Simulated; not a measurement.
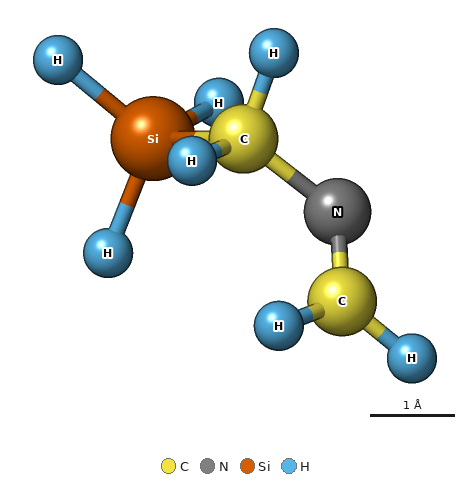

The structure as given in the input (ball-and-stick view, seen at a tilt).

**Run report: C₂H₇NSi, geometry relaxation**

System: C₂H₇NSi.
Method: B3LYP/6-31G*, RKS.

The geometry comes from this level: PBE0-D4/def2-TZVP.

**Input file**
```yaml
crystal:
  periodic: [false, false, false]
  atoms:
    - {symbol: C, position_ang: [-0.639400, 1.869300, 0.363900]}
    - {symbol: N, position_ang: [-0.998600, 0.713100, 0.018000]}
    - {symbol: C, position_ang: [-0.299000, -0.417000, 0.562600]}
    - {symbol: Si, position_ang: [0.706300, -1.257400, -0.802700]}
    - {symbol: H, position_ang: [-1.145900, 2.733500, -0.063200]}
    - {symbol: H, position_ang: [0.166900, 2.059000, 1.086600]}
    - {symbol: H, position_ang: [-1.029900, -1.151400, 0.917900]}
    - {symbol: H, position_ang: [0.365200, -0.161700, 1.404500]}
    - {symbol: H, position_ang: [1.729600, -0.311300, -1.319900]}
    - {symbol: H, position_ang: [-0.179800, -1.683000, -1.914500]}
    - {symbol: H, position_ang: [1.389900, -2.450100, -0.232400]}
basis:
  gaussian:
    orbitals: "6-31G*"
hamiltonian:
  xc: {name: B3LYP}
relax:
  f_tol: 0.002
output:
  orbitals: {seedname: orbitals}
```

Launch command:
```bash
dft run job.yaml --threads 1 --pin off --max-ram 3480MiB --events-out events.jsonl --progress --plain --runs-dir runs
```

**Output**
```
The last accepted step is kept in runs//last_step.txt (removed where the run ends without a failure and the disk answers)
Functional definition: B3LYP
  name "B3LYP"
  parameter a0 = 0.2
  parameter ax = 0.72
  parameter ac = 0.81
  exchange = (1 - a0 - ax)*slater_x + ax*b88_x + a0*exact_x
  correlation = (1 - ac)*vwn_rpa_c + ac*lyp_c
901 factors; integrals over basis functions are off by at most 5.2e-4 eV
mean field evaluation 1: about -11549.9650 eV, gradient 4.5e1 eV
mean field evaluation 2: about -11544.7039 eV, gradient 6.5e1 eV
mean field evaluation 4: about -11554.8299 eV, gradient 3.3e0 eV
mean field evaluation 8: about -11554.8679 eV, gradient 2.1e-1 eV
mean field evaluation 16: about -11554.8680 eV, gradient 1.4e-5 eV
mean field -11554.86800724 eV, -424.6335670952 hartree, gradient 1.4e-5 eV, S^2 0.000000; 0 other end points of the search recorded, 0 dependent functions left out
the calculation of the forces begins
reference -11554.86823919 eV, -424.6335756194 hartree; 20, 20 occupied and 58, 58 virtual orbitals, 901 factors
relax step   1: F+E_penalty+E_count = -11554.86800724 eV  Δ(F+E_penalty+E_count) = +0.000e0 eV  max|allowed force component| = 5.164e-1 eV/Å  Δτ_max = 0.0000 Å  (26 SCF iters, accepted)
these checks for a lower state are left out or cut short: starts, cluster_reference, orbital_swaps, neighbouring_geometries, increment
901 factors; integrals over basis functions are off by at most 5.3e-4 eV
mean field -11554.87799077 eV, -424.6339339833 hartree, gradient 7.3e-6 eV, S^2 0.000000; 0 other end points of the search recorded, 0 dependent functions left out
[... from here on the field's lines of each further geometry are left out, up to the last ...]
relax step   2: F+E_penalty+E_count = -11554.87799077 eV  Δ(F+E_penalty+E_count) = -9.984e-3 eV  max|allowed force component| = 1.875e-1 eV/Å  Δτ_max = 0.0344 Å  (30 SCF iters, accepted)
relax step   3: F+E_penalty+E_count = -11554.87906710 eV  Δ(F+E_penalty+E_count) = -1.076e-3 eV  max|allowed force component| = 1.083e-1 eV/Å  Δτ_max = 0.0228 Å  (30 SCF iters, accepted)
relax step   4: F+E_penalty+E_count = -11554.87978445 eV  Δ(F+E_penalty+E_count) = -7.174e-4 eV  max|allowed force component| = 5.633e-2 eV/Å  Δτ_max = 0.0225 Å  (24 SCF iters, accepted)
relax step   5: F+E_penalty+E_count = -11554.87995944 eV  Δ(F+E_penalty+E_count) = -1.750e-4 eV  max|allowed force component| = 2.664e-2 eV/Å  Δτ_max = 0.0055 Å  (24 SCF iters, accepted)
relax step   6: F+E_penalty+E_count = -11554.88003738 eV  Δ(F+E_penalty+E_count) = -7.794e-5 eV  max|allowed force component| = 1.124e-2 eV/Å  Δτ_max = 0.0028 Å  (23 SCF iters, accepted)
relax step   7: F+E_penalty+E_count = -11554.88009496 eV  Δ(F+E_penalty+E_count) = -5.758e-5 eV  max|allowed force component| = 1.377e-2 eV/Å  Δτ_max = 0.0068 Å  (23 SCF iters, accepted)
relax step   8: F+E_penalty+E_count = -11554.88012410 eV  Δ(F+E_penalty+E_count) = -2.914e-5 eV  max|allowed force component| = 1.440e-2 eV/Å  Δτ_max = 0.0061 Å  (23 SCF iters, accepted)
relax step   9: F+E_penalty+E_count = -11554.87956091 eV  Δ(F+E_penalty+E_count) = +5.632e-4 eV  max|allowed force component| = 7.745e-2 eV/Å  Δτ_max = 0.0085 Å  (23 SCF iters, rejected (line search))
relax step  10: F+E_penalty+E_count = -11554.88014504 eV  Δ(F+E_penalty+E_count) = -2.095e-5 eV  max|allowed force component| = 7.229e-3 eV/Å  Δτ_max = 0.0043 Å  (23 SCF iters, accepted)
relax step  11: F+E_penalty+E_count = -11554.88016064 eV  Δ(F+E_penalty+E_count) = -1.559e-5 eV  max|allowed force component| = 3.692e-3 eV/Å  Δτ_max = 0.0077 Å  (24 SCF iters, accepted)
relax step  12: F+E_penalty+E_count = -11554.88015509 eV  Δ(F+E_penalty+E_count) = +5.547e-6 eV  max|allowed force component| = 8.556e-3 eV/Å  Δτ_max = 0.0016 Å  (20 SCF iters, rejected (line search))
relax step  13: F+E_penalty+E_count = -11554.88016131 eV  Δ(F+E_penalty+E_count) = -6.736e-7 eV  max|allowed force component| = 2.596e-3 eV/Å  Δτ_max = 0.0008 Å  (19 SCF iters, accepted)
the calculation of the forces begins
reference -11554.88039504 eV, -424.6340223386 hartree; 20, 20 occupied and 58, 58 virtual orbitals, 901 factors
relax step  14: F+E_penalty+E_count = -11554.88016235 eV  Δ(F+E_penalty+E_count) = -1.041e-6 eV  max|allowed force component| = 1.354e-3 eV/Å  Δτ_max = 0.0005 Å  (18 SCF iters, accepted)
901 factors; integrals over basis functions are off by at most 5.2e-4 eV
mean field evaluation 96: about -11554.8431 eV, gradient 3.2e0 eV
```

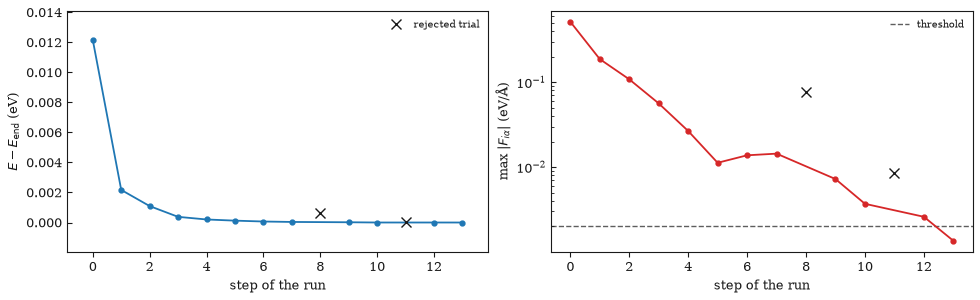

Progress of the relaxation, step by step (the first geometry is step 0 here and step 1 in the log).

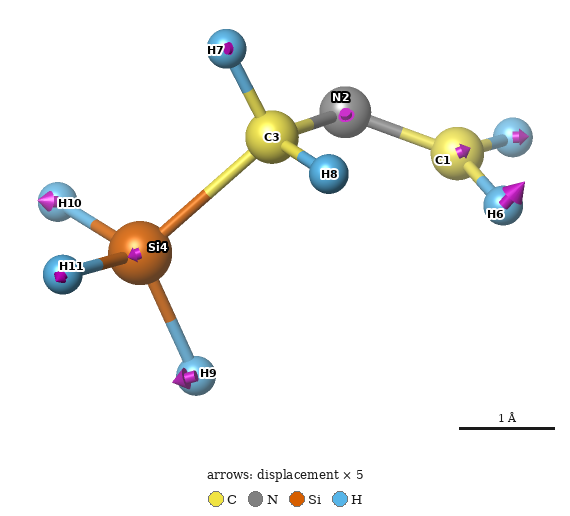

The starting structure with the displacements as pink arrows, magnified 5 times (ball-and-stick view, seen at a tilt). The two geometries are laid on each other by the best rigid fit. The atom that moves furthest after the best rigid fit is H6 (0.071 Å). Largest moves by element: H 0.071 Å, C 0.031 Å, N 0.030 Å, Si 0.028 Å. Distances before and after: C3–Si4 1.892 → 1.909 Å, N2–C3 1.436 → 1.452 Å, C1–N2 1.259 → 1.269 Å. Over 13 geometry steps the energy falls by 0.012 eV. Largest force component: 0.52 eV/Å at the start, 0.0014 eV/Å at the end. The line search rejected the trial steps at points 8, 11 (counted from 0) and went back. (Atoms are counted from 1 in the order of the input.)

```
mean field -11554.88016235 eV, -424.6340137873 hartree, gradient 2.7e-5 eV, S^2 0.000000; 1 other end points of the search recorded, 0 dependent functions left out
the calculation of the forces begins
reference -11554.88039504 eV, -424.6340223386 hartree; 20, 20 occupied and 58, 58 virtual orbitals, 901 factors
Total energy: -11554.88039504 eV, -424.6340223386 hartree
Atom 0 at    -0.650326     1.891257     0.382569 Å, force     0.000820     0.000091    -0.001354 eV/Å
Atom 1 at    -0.989700     0.731553    -0.004039 Å, force     0.000198     0.000330     0.000562 eV/Å
Atom 2 at    -0.291125    -0.412513     0.554204 Å, force    -0.000151     0.000234     0.000145 eV/Å
Atom 3 at     0.716341    -1.280316    -0.815759 Å, force    -0.000229    -0.000106    -0.000082 eV/Å
Atom 4 at    -1.147850     2.763021    -0.045628 Å, force    -0.000404    -0.000037     0.000401 eV/Å
Atom 5 at     0.125979     2.082450     1.140363 Å, force    -0.000349    -0.000163     0.000321 eV/Å
Atom 6 at    -1.036146    -1.133552     0.915673 Å, force     0.000227    -0.000106     0.000002 eV/Å
Atom 7 at     0.366546    -0.156227     1.404852 Å, force    -0.000187    -0.000226     0.000031 eV/Å
Atom 8 at     1.737164    -0.346914    -1.361747 Å, force    -0.000047     0.000098     0.000045 eV/Å
Atom 9 at    -0.174127    -1.730822    -1.915462 Å, force     0.000103    -0.000153    -0.000034 eV/Å
Atom 10 at     1.408545    -2.464937    -0.234227 Å, force     0.000019     0.000037    -0.000037 eV/Å
Dipole moment:     0.149496     0.088101     0.262192 e Å
```

**Trajectory as extended XYZ (Å, eV, eV/Å), 14 frames, from step=1 to step=14**
```
11
Properties=species:S:1:pos:R:3:forces:R:3 step=1 energy=-11554.86801
C    -0.6394    1.8693    0.3639    0.1453   0.5164   0.1480
N    -0.9986    0.7131    0.0180   -0.4296  -0.3069  -0.3388
C    -0.2990   -0.4170    0.5626    0.0775  -0.2086   0.1717
Si    0.7063   -1.2574   -0.8027    0.1254  -0.1028  -0.1790
H    -1.1459    2.7335   -0.0632   -0.0036   0.1011  -0.0083
H     0.1669    2.0590    1.0866    0.0521   0.0928   0.0656
H    -1.0299   -1.1514    0.9179   -0.0607  -0.0419   0.0730
H     0.3652   -0.1617    1.4045    0.0449   0.0072   0.1203
H     1.7296   -0.3113   -1.3199    0.0170  -0.0061  -0.0210
H    -0.1798   -1.6830   -1.9145    0.0062  -0.0175  -0.0235
H     1.3899   -2.4501   -0.2324    0.0254  -0.0336  -0.0079
11
Properties=species:S:1:pos:R:3:forces:R:3 step=2 energy=-11554.87799
C    -0.6453    1.8836    0.3698    0.0386   0.0352   0.0783
N    -1.0014    0.7195    0.0182   -0.1368   0.0551  -0.1875
C    -0.2974   -0.4176    0.5632    0.0403  -0.0878   0.1642
Si    0.7099   -1.2684   -0.8082    0.0717  -0.0439  -0.1095
H    -1.1462    2.7498   -0.0639   -0.0140   0.0160   0.0075
H     0.1492    2.0803    1.1070    0.0176   0.0300  -0.0069
H    -1.0313   -1.1482    0.9260   -0.0270  -0.0074   0.0118
H     0.3656   -0.1635    1.4098    0.0196   0.0052   0.0267
H     1.7361   -0.3292   -1.3342    0.0016   0.0026  -0.0007
H    -0.1715   -1.6997   -1.9225   -0.0098  -0.0017   0.0020
H     1.3977   -2.4636   -0.2444   -0.0017  -0.0033   0.0140
11
Properties=species:S:1:pos:R:3:forces:R:3 step=3 energy=-11554.87907
C    -0.6497    1.8885    0.3748    0.0618  -0.0898  -0.0326
N    -0.9993    0.7237    0.0094   -0.0791   0.1083   0.0405
C    -0.2973   -0.4180    0.5629    0.0704  -0.0222   0.0219
Si    0.7149   -1.2736   -0.8117    0.0083  -0.0140  -0.0054
H    -1.1592    2.7569   -0.0466    0.0076  -0.0154  -0.0089
H     0.1573    2.0864    1.0993   -0.0494  -0.0001   0.0194
H    -1.0371   -1.1451    0.9243   -0.0020   0.0206  -0.0158
H     0.3619   -0.1643    1.4143   -0.0095   0.0071  -0.0278
H     1.7420   -0.3361   -1.3396   -0.0046  -0.0014   0.0028
H    -0.1686   -1.7074   -1.9239   -0.0016   0.0022   0.0052
H     1.4005   -2.4682   -0.2423   -0.0017   0.0048   0.0007
11
Properties=species:S:1:pos:R:3:forces:R:3 step=4 energy=-11554.87978
C    -0.6473    1.8888    0.3725   -0.0118  -0.0504   0.0563
N    -0.9988    0.7249    0.0078   -0.0007   0.0535  -0.0185
C    -0.2946   -0.4168    0.5618    0.0287  -0.0130   0.0217
Si    0.7151   -1.2758   -0.8138   -0.0084   0.0036   0.0109
H    -1.1541    2.7574   -0.0514    0.0120  -0.0098  -0.0131
H     0.1424    2.0858    1.1161   -0.0103  -0.0017  -0.0271
H    -1.0346   -1.1420    0.9261    0.0031   0.0109  -0.0122
H     0.3666   -0.1609    1.4108   -0.0103   0.0057  -0.0203
H     1.7415   -0.3387   -1.3433   -0.0025  -0.0037  -0.0006
H    -0.1712   -1.7101   -1.9235    0.0012   0.0006   0.0042
H     1.4003   -2.4696   -0.2424   -0.0010   0.0043  -0.0014
11
Properties=species:S:1:pos:R:3:forces:R:3 step=5 energy=-11554.87996
C    -0.6497    1.8877    0.3758    0.0208  -0.0060   0.0139
N    -0.9996    0.7250    0.0080   -0.0014   0.0118  -0.0266
C    -0.2941   -0.4163    0.5614    0.0077  -0.0118   0.0212
Si    0.7150   -1.2755   -0.8137   -0.0063   0.0052   0.0045
H    -1.1498    2.7569   -0.0548   -0.0067  -0.0036   0.0081
H     0.1407    2.0840    1.1183   -0.0106   0.0003  -0.0091
H    -1.0338   -1.1418    0.9251    0.0022   0.0024  -0.0027
H     0.3669   -0.1592    1.4098   -0.0054   0.0023  -0.0098
H     1.7410   -0.3387   -1.3445   -0.0005  -0.0021  -0.0019
H    -0.1721   -1.7104   -1.9224    0.0005  -0.0008   0.0021
H     1.4008   -2.4687   -0.2422   -0.0005   0.0023   0.0003
11
Properties=species:S:1:pos:R:3:forces:R:3 step=6 energy=-11554.88004
C    -0.6495    1.8878    0.3763    0.0074   0.0023   0.0078
N    -0.9984    0.7258    0.0058    0.0013   0.0003  -0.0112
C    -0.2937   -0.4159    0.5607    0.0058  -0.0042   0.0030
Si    0.7153   -1.2759   -0.8137   -0.0049   0.0021   0.0049
H    -1.1507    2.7573   -0.0522   -0.0021  -0.0013   0.0028
H     0.1396    2.0835    1.1199   -0.0050  -0.0003  -0.0022
H    -1.0341   -1.1407    0.9239    0.0010   0.0015   0.0000
H     0.3665   -0.1580    1.4091   -0.0034   0.0003  -0.0051
H     1.7412   -0.3402   -1.3463   -0.0004  -0.0004  -0.0014
H    -0.1723   -1.7122   -1.9214   -0.0001  -0.0010   0.0010
H     1.4014   -2.4685   -0.2412    0.0003   0.0008   0.0004
11
Properties=species:S:1:pos:R:3:forces:R:3 step=7 energy=-11554.88010
C    -0.6496    1.8885    0.3780   -0.0098   0.0045  -0.0030
N    -0.9962    0.7274    0.0021    0.0125  -0.0071   0.0064
C    -0.2926   -0.4148    0.5588   -0.0038   0.0068  -0.0138
Si    0.7158   -1.2773   -0.8142   -0.0029   0.0007   0.0034
H    -1.1507    2.7588   -0.0490    0.0012   0.0005  -0.0007
H     0.1357    2.0828    1.1255    0.0018  -0.0020   0.0035
H    -1.0343   -1.1385    0.9214   -0.0008  -0.0003   0.0032
H     0.3664   -0.1561    1.4075    0.0010  -0.0020   0.0018
H     1.7408   -0.3429   -1.3506    0.0000   0.0003  -0.0010
H    -0.1730   -1.7170   -1.9195   -0.0003  -0.0012  -0.0003
H     1.4029   -2.4680   -0.2392    0.0010  -0.0001   0.0005
11
Properties=species:S:1:pos:R:3:forces:R:3 step=8 energy=-11554.88012
C    -0.6498    1.8894    0.3796   -0.0132   0.0032  -0.0061
N    -0.9942    0.7289   -0.0004    0.0144  -0.0060   0.0103
C    -0.2919   -0.4140    0.5572   -0.0080   0.0088  -0.0144
Si    0.7160   -1.2783   -0.8146    0.0001  -0.0012   0.0005
H    -1.1501    2.7602   -0.0473    0.0018   0.0009  -0.0010
H     0.1323    2.0826    1.1306    0.0031  -0.0024   0.0037
H    -1.0346   -1.1368    0.9195   -0.0012  -0.0009   0.0030
H     0.3664   -0.1555    1.4064    0.0032  -0.0021   0.0040
H     1.7401   -0.3448   -1.3544   -0.0004   0.0008  -0.0003
H    -0.1734   -1.7214   -1.9181   -0.0005  -0.0008  -0.0003
H     1.4044   -2.4672   -0.2375    0.0007  -0.0004   0.0006
11
Properties=species:S:1:pos:R:3:forces:R:3 step=9 energy=-11554.87956 accepted=F
C    -0.6506    1.8907    0.3788    0.0436   0.0082   0.0395
N    -0.9922    0.7288    0.0032   -0.0732   0.0196  -0.0774
C    -0.2938   -0.4135    0.5563    0.0487  -0.0743   0.0595
Si    0.7169   -1.2779   -0.8147   -0.0278  -0.0024  -0.0056
H    -1.1498    2.7604   -0.0511   -0.0091  -0.0001  -0.0011
H     0.1316    2.0847    1.1298    0.0022   0.0122   0.0015
H    -1.0351   -1.1352    0.9238   -0.0157  -0.0108  -0.0389
H     0.3652   -0.1639    1.4070    0.0313   0.0453   0.0152
H     1.7405   -0.3443   -1.3553   -0.0021   0.0032   0.0055
H    -0.1734   -1.7197   -1.9183    0.0054  -0.0044  -0.0015
H     1.4061   -2.4670   -0.2387   -0.0033   0.0035   0.0034
11
Properties=species:S:1:pos:R:3:forces:R:3 step=10 energy=-11554.88014
C    -0.6503    1.8901    0.3807   -0.0063   0.0040  -0.0036
N    -0.9923    0.7297   -0.0016    0.0072   0.0028   0.0024
C    -0.2913   -0.4134    0.5560   -0.0015   0.0064  -0.0051
Si    0.7164   -1.2792   -0.8151   -0.0024  -0.0004   0.0008
H    -1.1498    2.7615   -0.0465    0.0014  -0.0046  -0.0003
H     0.1298    2.0827    1.1340    0.0031  -0.0001   0.0043
H    -1.0353   -1.1349    0.9176   -0.0006  -0.0070   0.0046
H     0.3670   -0.1563    1.4060   -0.0025   0.0001  -0.0019
H     1.7393   -0.3458   -1.3572    0.0000   0.0002  -0.0002
H    -0.1738   -1.7248   -1.9169    0.0002  -0.0009  -0.0011
H     1.4057   -2.4666   -0.2361    0.0013  -0.0005   0.0001
11
Properties=species:S:1:pos:R:3:forces:R:3 step=11 energy=-11554.88016
C    -0.6504    1.8914    0.3824    0.0012   0.0015   0.0036
N    -0.9896    0.7316   -0.0040   -0.0011  -0.0025  -0.0027
C    -0.2909   -0.4124    0.5541   -0.0023  -0.0004   0.0012
Si    0.7161   -1.2806   -0.8158    0.0037   0.0021  -0.0015
H    -1.1483    2.7632   -0.0454   -0.0002  -0.0007  -0.0009
H     0.1256    2.0827    1.1404    0.0006   0.0002  -0.0005
H    -1.0358   -1.1334    0.9159   -0.0011   0.0004   0.0003
H     0.3669   -0.1561    1.4047    0.0009   0.0002  -0.0001
H     1.7373   -0.3473   -1.3613    0.0000  -0.0001  -0.0007
H    -0.1739   -1.7307   -1.9160   -0.0008  -0.0001   0.0009
H     1.4082   -2.4653   -0.2344   -0.0008  -0.0004   0.0004
11
Properties=species:S:1:pos:R:3:forces:R:3 step=12 energy=-11554.88016 accepted=F
C    -0.6507    1.8914    0.3833    0.0080  -0.0010  -0.0086
N    -0.9893    0.7318   -0.0046   -0.0030   0.0004   0.0045
C    -0.2911   -0.4124    0.5538    0.0005   0.0017  -0.0002
Si    0.7166   -1.2802   -0.8159   -0.0026  -0.0034  -0.0005
H    -1.1474    2.7633   -0.0455   -0.0028   0.0009   0.0021
H     0.1256    2.0823    1.1412   -0.0034  -0.0007   0.0024
H    -1.0362   -1.1335    0.9152    0.0009   0.0012  -0.0016
H     0.3663   -0.1561    1.4046    0.0008  -0.0002   0.0019
H     1.7372   -0.3471   -1.3628   -0.0004  -0.0001   0.0010
H    -0.1742   -1.7317   -1.9149    0.0007   0.0005  -0.0009
H     1.4087   -2.4647   -0.2337    0.0013   0.0007  -0.0003
11
Properties=species:S:1:pos:R:3:forces:R:3 step=13 energy=-11554.88016
C    -0.6502    1.8913    0.3824   -0.0025  -0.0009   0.0026
N    -0.9895    0.7316   -0.0042    0.0003   0.0017  -0.0002
C    -0.2910   -0.4125    0.5541    0.0011   0.0006   0.0003
Si    0.7165   -1.2803   -0.8158   -0.0018  -0.0017   0.0001
H    -1.1481    2.7631   -0.0454    0.0009   0.0000  -0.0012
H     0.1256    2.0825    1.1408    0.0007  -0.0001  -0.0011
H    -1.0361   -1.1334    0.9157    0.0006   0.0000  -0.0007
H     0.3667   -0.1562    1.4047   -0.0003   0.0000   0.0005
H     1.7374   -0.3471   -1.3620   -0.0002   0.0000   0.0005
H    -0.1742   -1.7309   -1.9153    0.0005   0.0001  -0.0005
H     1.4083   -2.4651   -0.2341    0.0008   0.0003  -0.0003
11
Properties=species:S:1:pos:R:3:forces:R:3 step=14 energy=-11554.88016
C    -0.6503    1.8913    0.3826    0.0008   0.0001  -0.0014
N    -0.9897    0.7316   -0.0040    0.0002   0.0003   0.0006
C    -0.2911   -0.4125    0.5542   -0.0002   0.0002   0.0001
Si    0.7163   -1.2803   -0.8158   -0.0002  -0.0001  -0.0001
H    -1.1479    2.7630   -0.0456   -0.0004   0.0000   0.0004
H     0.1260    2.0825    1.1404   -0.0003  -0.0002   0.0003
H    -1.0361   -1.1336    0.9157    0.0002  -0.0001   0.0000
H     0.3665   -0.1562    1.4049   -0.0002  -0.0002   0.0000
H     1.7372   -0.3469   -1.3617    0.0000   0.0001   0.0000
H    -0.1741   -1.7308   -1.9155    0.0001  -0.0002   0.0000
H     1.4085   -2.4649   -0.2342    0.0000   0.0000   0.0000
```

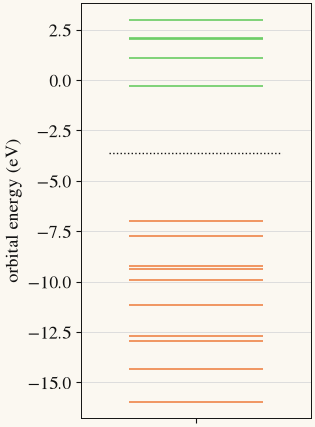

Orbital energies near the frontier; the dotted line parts filled from empty levels, and levels within 0.02 eV of each other stand side by side. Highest filled −7.00 eV, lowest empty −0.29 eV, 6.71 eV apart.

**Summary**

```csv
quantity,value
outcome,converged
total energy,−424.634022 hartree
basis functions,78
largest force,0.002 eV/Å
SCF solution under orbital rotations,stable
HOMO,−7.00 eV
LUMO,−0.29 eV
dipole moment,1.51 D
hardware,"1 thread of Arm Neoverse V2, 24 GiB of memory available, shared host"
wall time,44 s
peak memory,0.15 GiB
```
